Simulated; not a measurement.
# Ni_C in C: formation energy and charge states

Ni on a C site (Ni_C) in C (Fd3̄m), in a supercell of 128 atoms. The total energies were computed with PBEsol. Formation energies are given with chemical potentials of the pure elements. The solid line is the lowest formation energy, dotted lines continue each charge state, and the slope is the charge.

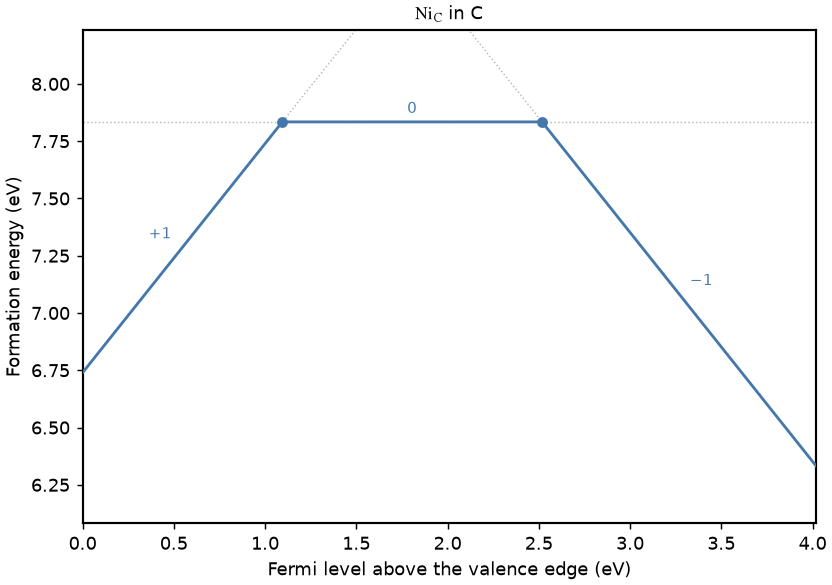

From the valence edge to the conduction edge the lowest charge state goes +1 → 0 → −1. The transition levels are ε(+1/0) = 1.09 eV and ε(0/−1) = 2.52 eV, counted from the valence edge.

Charge states from +1 to −1 were run. Charged states carry corrections for the periodic images and the potential's zero, of up to 0.51 eV. The gap of 4.02 eV is that of PBEsol, which is as a rule too small; with a hybrid functional levels can move by an eV or more too. The chemical potential of Ni is that of the pure element; where a compound with the host's elements holds it more firmly, the true limit is lower, which raises all these energies alike and leaves the levels alone.

Wall times in the study that this comes from, which may hold more runs than are used here, all on 4 threads of Arm Neoverse V1, shared host:

| run | level | formula | atoms | charge | k-mesh | cutoff | runs | wall time |
| --- | --- | --- | --- | --- | --- | --- | --- | --- |
| relaxation of atoms | PBEsol, spin-polarised | NiC127 | 128 | -1 | 1×1×1 | 420 eV | 1 | 9.3 min |
| relaxation of atoms | PBEsol | NiC127 | 128 | 0 | 1×1×1 | 420 eV | 1 | 6.4 min |
| relaxation of atoms | PBEsol, spin-polarised | NiC127 | 128 | 0 | 1×1×1 | 420 eV | 1 | 6.7 min |
| relaxation of atoms | PBEsol, spin-polarised | NiC127 | 128 | +1 | 1×1×1 | 420 eV | 1 | 6.7 min |
| relaxation of atoms and bands | PBEsol | C | 2 | 0 | 4×4×4 | 420 eV | 1 | 0.67 s |
| SCF and fields at the nuclei, from a saved state | PBEsol, spin-polarised | NiC127 | 128 | -1 | 2×2×2 | 420 eV | 1 | 7 min |
| SCF, from a saved state | PBEsol | NiC127 | 128 | 0 | 2×2×2 | 420 eV | 3 | 1.8 to 2.4 min each |
| SCF and fields at the nuclei, from a saved state | PBEsol, spin-polarised | NiC127 | 128 | 0 | 2×2×2 | 420 eV | 1 | 5.5 min |
| SCF and fields at the nuclei, from a saved state | PBEsol, spin-polarised | NiC127 | 128 | +1 | 2×2×2 | 420 eV | 1 | 5.3 min |
| SCF and bands | PBEsol | C | 2 | 0 | 8×8×8 | 420 eV | 1 | 0.77 s |
| place-levels (post-processing) | PBEsol | NiC127 | 128 | 0 | – | – | 1 | 0.71 s |

Each time is that of one step. Some steps read the files of earlier runs, which need not all be listed here.
